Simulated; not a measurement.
## Zn2SeS: single-point calculation

The run: single-point calculation of Zn2SeS (P4/mmm, 4 atoms in the cell). Method and program: DFT, PBE, plane waves, PAW, no spin polarisation.

The structure was built on a prototype by a generator; it need not be a known phase. The geometry comes from this level: r2SCAN.

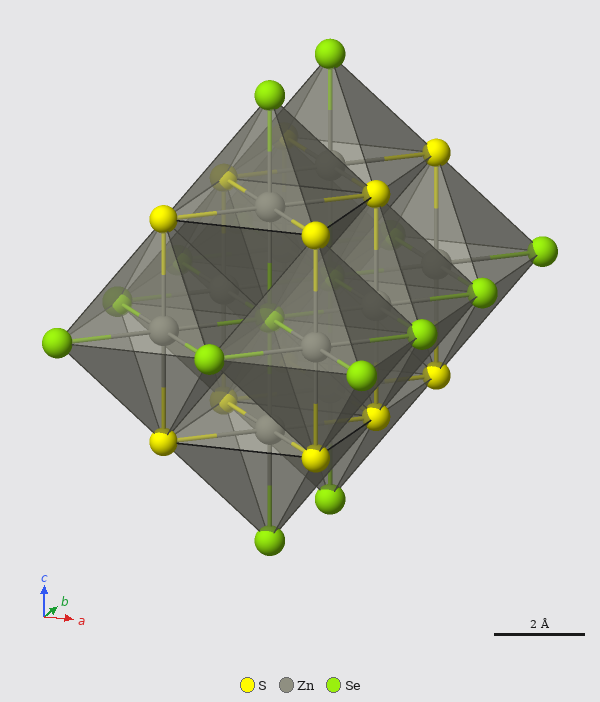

**Figure 1.** The structure as given in the input (polyhedral view of the cell of the calculation, repeated 1 × 2 × 1, seen slightly off an axis; polyhedra are completed across the faces of the cell). An atom can appear more than once, as a periodic image.

### Summary

```tsv
quantity	value
outcome	converged
space group (tolerance 0.01 Å)	P4/mmm (123)
electrons treated	46
free energy	−13010.9179 eV
Fermi energy	9.154 eV
band gap	none (metallic)
pressure	2.24 GPa
largest force (length of the vector)	under 0.001 eV/Å
hardware	4 threads of Arm Neoverse N1, 112 GiB of memory available, shared host
wall time	2.3 s (CPU time 8.2 s)
peak memory	0.41 GiB
```

### Input file
```yaml
crystal:
  lattice:
    - [3.6747678805, 0.0, 0.0]
    - [0.0, 3.6747678805, 0.0]
    - [0.0, 0.0, 5.1915503296]
  atoms:
    - { symbol: S, position: [0.0, 0.0, 0.0] }
    - { symbol: Zn, position: [0.0, 0.0, 0.5] }
    - { symbol: Se, position: [0.5, 0.5, 0.5] }
    - { symbol: Zn, position: [0.5, 0.5, 0.0] }
kpoints:
  mp_grid: { grid: [6, 6, 4] }
hamiltonian:
  xc: pbe
scf:
  occupations: { method: fermi_dirac, width: 0.02 }
  n_extra_bands: 5
output:
  forces: true
  stress: true
  eigenvalues: true
  write_density: true
  write_potential: true
  elf: true
  volumetric_format: npy
```

Launch command:
```bash
dft run input.yaml --threads 4 --pin off --max-ram 3686MiB --backend cpu --events-out ev --progress --plain --runs-dir out
```

### Log
```
scf.n_extra_bands = 5 over 23 filled bands (N_el = 46.0): the run solves 28 bands
Engine: dft, aarch64-unknown-linux-gnu
Pseudopotentials: kind: paw
Pseudopotential: S, paw, valence charge 6, recommended cutoff 420 eV (normal), S.paw
Pseudopotential: Zn, paw, valence charge 12, recommended cutoff 420 eV (normal), Zn.paw
Pseudopotential: Se, paw, valence charge 16, recommended cutoff 420 eV (normal), Se.paw
Functional definition: PBE
  parameter kappa = 0.804
  parameter beta = 0.06672455060314922
  exchange = pbe_x(kappa = kappa, mu = beta*pi^2/3)
  correlation = pbe_c(beta = beta)
Crystal: 4 atoms, lattice volume = 70.106 Å³
Basis set: ecut = 420 eV, 1393 PW (Γ), exchange–correlation on 50×50×72 points (8 copies of the dense FFT grid, shifted against one another)
Bands: 28, of which v1, the nominal top of the filled ones, is band 23 counted from 1 (22 counted from 0)
Symmetry: 16 space group operations
Space group: P4/mmm (ITA 123), of the structure as read, at distance tolerance 4.1e-5 Å
k-points: 30 of 144
Non-local potential: S, projectors of the file, l = 0: 2, l = 1: 2, l = 2: 2
Non-local potential: Zn, projectors of the file, l = 0: 2, l = 1: 2, l = 2: 3, l = 3: 1
Non-local potential: Se, projectors of the file, l = 0: 2, l = 1: 2, l = 2: 3, l = 3: 1
PAW form: soft (Blöchl's): semilocal exchange-correlation on the pseudo side does not see the compensation charge
PAW one-centre angular grid: S, 110 points (default); XC on 64 Gauss nodes
PAW one-centre angular grid: Zn, 590 points (default); XC on 64 Gauss nodes
PAW one-centre angular grid: Se, 590 points (default); XC on 64 Gauss nodes
Initial density: superposition of atomic densities (neutral atoms: chi_scale 0, normalization atom), corrected by the library's trained network
Initial wavefunctions: pseudopotential atomic-orbital guess
Functional: x = pbe(κ = 0.804, μ = 0.2195149727645171), c = pbe(β = 0.06672455060314922)
SCF iter   1: F=—  HF=-13010.918620 eV  |F-HF|=—  |Δ(HF+E_count)|=         —  Δρ=1.84e-3  dr2=3.48e-3  ethr=1.77e-3  ⟨swp⟩=6.1  Hψ=3889  notcnv=0
preconditioner: auto → Resta (q_TF=auto, 2.543 Å⁻¹)  ε∞=6.9  [insulator: Δε(μ)=0.081 eV  Ē_g=10.917 eV  σ=0.020 eV  W_gap=0.73  n_scr=20 (ndim 8)  ℏωp=26.6 eV  f_vac=0.000  D(μ)=0.74/eV (n_scr^D=2)  ε∞_Penn≈6.9]
SCF iter   2: F=—  HF=-13010.917797 eV  |F-HF|=—  |Δ(HF+E_count)|=   8.23e-4  Δρ=7.20e-4  dr2=4.15e-4  ethr=7.56e-6  ⟨swp⟩=1.8  Hψ=1208  notcnv=0  defer=6
SCF iter   3: F=—  HF=-13010.917764 eV  |F-HF|=—  |Δ(HF+E_count)|=   3.25e-5  Δρ=2.39e-4  dr2=5.32e-5  ethr=9.02e-7  ⟨swp⟩=2.7  Hψ=1479  notcnv=0  defer=6
SCF iter   4: F=—  HF=-13010.917875 eV  |F-HF|=—  |Δ(HF+E_count)|=   1.11e-4  Δρ=1.19e-4  dr2=7.13e-6  ethr=1.16e-7  ⟨swp⟩=2.0  Hψ=1340  notcnv=0  defer=6
SCF iter   5: F=—  HF=-13010.917874 eV  |F-HF|=—  |Δ(HF+E_count)|=   1.12e-6  Δρ=4.06e-5  dr2=1.14e-6  ethr=1.55e-8  ⟨swp⟩=2.0  Hψ=1341  notcnv=0  defer=6
SCF iter   6: F=—  HF=-13010.917873 eV  |F-HF|=—  |Δ(HF+E_count)|=   2.65e-7  Δρ=1.69e-5  dr2=2.32e-7  ethr=2.47e-9  ⟨swp⟩=2.3  Hψ=1404  notcnv=0  defer=6
SCF iter   7: F=-13010.917873 eV  HF=-13010.917873 eV  |F-HF|=2.26e-9  |Δ(HF+E_count)|=   4.03e-8  Δρ=4.85e-6  dr2=9.85e-9  ethr=2.17e-10  ⟨swp⟩=10.4  Hψ=5543  notcnv=0
SCF 1 converged in 7 iterations: F = -13010.917873 eV  dr2 = 9.85e-9
  greatest PAW one-centre occupation: 1.000 electrons in one spin orbital (limit 2), on the Se atom at site 2 (counted from 0), in its partial waves of l = 2
```

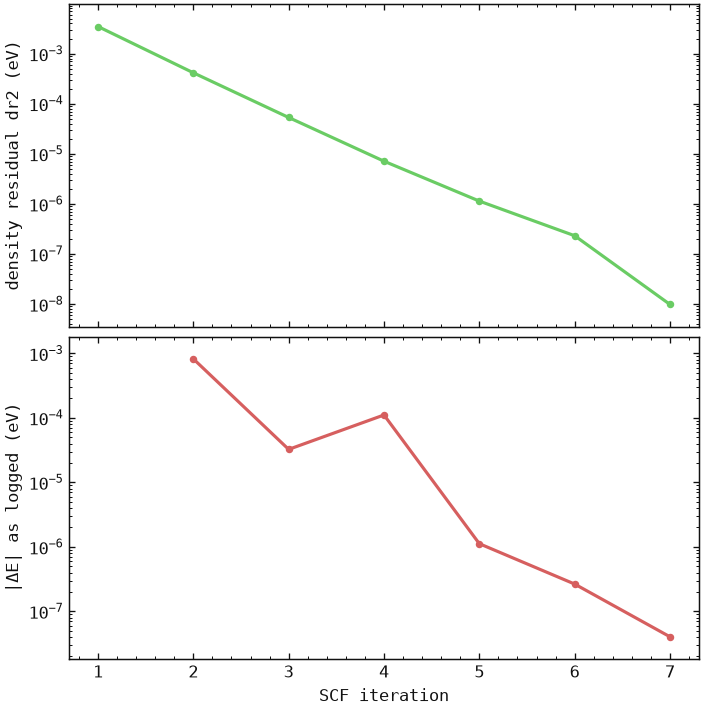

**Figure 2.** Convergence of the self-consistent field: density residual dr2 and size of the energy change against the SCF iteration. The residual falls at every step.

```
SCF converged after 7 iterations
Free energy (F): -13010.917873 eV
Harris-Foulkes:  -13010.917873 eV  (|F-HF|=2.26e-9)
Internal energy: -13010.916787 eV  (E = F + TS)
E sigma→0 (E₀):  -13010.917330 eV
Entropy (-TS):   -0.001086 eV (-0.272 meV/atom)
Fermi energy:    9.153785 eV
--- Per-component energies (eV) ---
  E_band       = -265.338924
  E_kinetic    = 488.572881
  E_local      = -5850.066192  (includes V_loc(G=0)·N_el)
  E_nonlocal   = 665.431762
  E_hartree    = 2653.909453
  E_xc         = -475.149009
  E_vxc        = -289.053582  (∫ρ·V_xc dr)
  E_paw        = -6172.171199  (= ΣΔE_a)
  E_vpaw       = -588.040694  (= ΣTr[D̂ρ^β])
  E_aug_tail   = -0.001371  (compensation charges beyond the density's cutoff)
  E_ewald      = -4321.443113
  E_smearing   = -0.001086  (= −TS)
  E_closure    = -0.000000  (closes the sum)
  Σ components = -13010.917873   (vs F -13010.917873, Δ=0.00e0)
--- Forces (eV/Å), atoms counted from 1 ---
  atom   1  S      0.00000000    -0.00000000     0.00000000
  atom   2  Zn    -0.00000000     0.00000000     0.00000000
  atom   3  Se    -0.00000000     0.00000000     0.00000000
  atom   4  Zn     0.00000000     0.00000000     0.00000000
  max |Σ_I F_I| component: 1.73e-29 eV/Å
--- Stress (GPa, compression-positive) ---
        2.243652       0.000000       0.000000
        0.000000       2.243652       0.000000
        0.000000       0.000000       2.243593
  P = ⅓ Tr σ = 2.2436 GPa (22.436 kbar)
--- Band table (eV; the first three rows and the last of 30) ---
  k-point 0: bands = ["-37.9579", "-37.9535", "-37.9520", "-37.9477", "-37.9477", "-4.9055", "-3.0102", "2.4221", "2.5161", "2.5880", "2.5880", "2.5883", "2.6617", "2.7359", "2.8118", "2.8118", "3.1701", "3.8749", "6.5667", "6.5667", "8.4200", "8.5482", "8.5579", "8.5579", "10.4763", "14.2538", "17.9037", "17.9037"]
  k-point 1: bands = ["-37.9579", "-37.9535", "-37.9520", "-37.9477", "-37.9477", "-4.6974", "-3.2753", "2.4312", "2.4784", "2.4957", "2.5195", "2.5971", "2.5971", "2.6533", "2.7326", "2.7733", "2.7733", "4.9276", "6.8389", "6.8389", "7.2928", "8.2381", "8.2381", "9.2661", "12.2233", "14.5399", "16.3562", "16.7775"]
  k-point 2: bands = ["-37.9579", "-37.9535", "-37.9520", "-37.9477", "-37.9477", "-4.3457", "-3.6900", "2.3000", "2.3087", "2.4410", "2.5229", "2.6125", "2.6125", "2.6443", "2.7293", "2.7294", "2.7294", "5.9592", "6.0952", "7.4679", "7.4679", "7.5620", "7.5620", "11.5391", "11.7921", "15.3426", "15.4584", "16.1833"]
  k-point 29: bands = ["-37.9584", "-37.9519", "-37.9514", "-37.9479", "-37.9479", "-3.2252", "-2.6793", "2.3854", "2.3986", "2.4916", "2.4916", "2.5834", "2.5834", "2.6969", "2.8839", "2.9735", "3.1336", "4.9831", "4.9831", "5.2578", "5.2578", "5.3370", "5.3995", "12.0448", "12.7989", "15.3192", "15.6337", "17.0897"]
```

### File rho_z.tsv
```
# z_ang	rho[e/angstrom^3]
# format = dft-planar-average/11
# lattice	3.674767881	0.000000000	0.000000000
# lattice	0.000000000	3.674767881	0.000000000
# lattice	0.000000000	0.000000000	5.191550330
# sites	4
# site	16	0.000000000	0.000000000	0.000000000
# site	30	0.000000000	0.000000000	2.595775165
# site	34	1.837383940	1.837383940	2.595775165
# site	30	1.837383940	1.837383940	0.000000000
0.000000	1.462317e0
0.144210	1.261355e0
0.288419	8.665554e-1
0.432629	5.615292e-1
0.576839	3.873653e-1
0.721049	2.807403e-1
0.865258	2.071308e-1
1.009468	1.601212e-1
1.153678	1.351795e-1
1.297888	1.287217e-1
1.442097	1.390042e-1
1.586307	1.678110e-1
1.730517	2.185509e-1
1.874727	3.042659e-1
2.018936	4.662858e-1
2.163146	8.026576e-1
2.307356	1.435014e0
2.451565	2.238118e0
2.595775	2.638152e0
2.739985	2.238118e0
2.884195	1.435014e0
3.028404	8.026576e-1
3.172614	4.662858e-1
3.316824	3.042659e-1
3.461034	2.185509e-1
3.605243	1.678110e-1
3.749453	1.390042e-1
3.893663	1.287217e-1
4.037872	1.351795e-1
4.182082	1.601212e-1
4.326292	2.071308e-1
4.470502	2.807403e-1
4.614711	3.873653e-1
4.758921	5.615292e-1
4.903131	8.665554e-1
5.047341	1.261355e0
```

### File v_z.tsv
```
# z_ang	v_es[eV]	v_tot[eV]
# format = dft-planar-average/11
# xc	pbe
# density_cutoff_ev	1680
# datasets	S=:simpson_from_first_knot:soft	Zn=:simpson_from_first_knot:soft	Se=:simpson_from_first_knot:soft
# lattice	3.674767881	0.000000000	0.000000000
# lattice	0.000000000	3.674767881	0.000000000
# lattice	0.000000000	0.000000000	5.191550330
# sites	4
# site	16	0.000000000	0.000000000	0.000000000
# site	30	0.000000000	0.000000000	2.595775165
# site	34	1.837383940	1.837383940	2.595775165
# site	30	1.837383940	1.837383940	0.000000000
0.000000	-2.202195e0	-1.599645e1
0.144210	-1.820699e0	-1.538238e1
0.288419	-6.391943e-1	-1.352085e1
0.432629	1.400194e0	-1.051257e1
0.576839	4.170788e0	-6.655692e0
0.721049	7.153199e0	-2.632941e0
0.865258	9.597764e0	7.108221e-1
1.009468	1.102304e1	2.725677e0
1.153678	1.162408e1	3.643445e0
1.297888	1.173345e1	3.862983e0
1.442097	1.136806e1	3.312764e0
1.586307	1.045381e1	2.040529e0
1.730517	8.593334e0	-4.913950e-1
1.874727	6.019191e0	-4.002429e0
2.018936	3.587633e0	-7.514182e0
2.163146	1.678709e0	-1.056089e1
2.307356	2.890171e-1	-1.291387e1
2.451565	-5.729535e-1	-1.441756e1
2.595775	-8.617751e-1	-1.492167e1
2.739985	-5.729535e-1	-1.441756e1
2.884195	2.890171e-1	-1.291387e1
3.028404	1.678709e0	-1.056089e1
3.172614	3.587633e0	-7.514182e0
3.316824	6.019191e0	-4.002429e0
3.461034	8.593334e0	-4.913950e-1
3.605243	1.045381e1	2.040529e0
3.749453	1.136806e1	3.312764e0
3.893663	1.173345e1	3.862983e0
4.037872	1.162408e1	3.643445e0
4.182082	1.102304e1	2.725677e0
4.326292	9.597764e0	7.108221e-1
4.470502	7.153199e0	-2.632941e0
4.614711	4.170788e0	-6.655692e0
4.758921	1.400194e0	-1.051257e1
4.903131	-6.391943e-1	-1.352085e1
5.047341	-1.820699e0	-1.538238e1
```

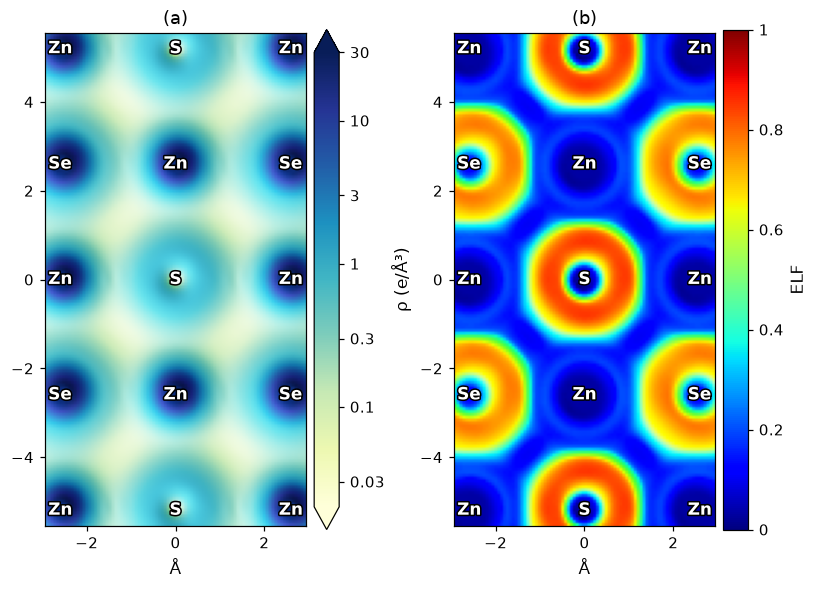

**Figure 3.** (a) valence electron density; (b) electron localisation function on the (110) plane of the conventional cell. Zn–S (2.60 Å): ρ is about 0.31 e/Å³ halfway; the ELF peaks at about 0.85 in the valence shell of S, 0.8 Å from its nucleus, and drops to about 0.15 between the two atoms. Zn–Se (2.60 Å): ρ is about 0.34 e/Å³ halfway; the ELF is about 0.50 at the midpoint. Away from the nuclei the density in this plane falls to 0.09 e/Å³ at its lowest. The fields are those of the smooth PAW valence density.
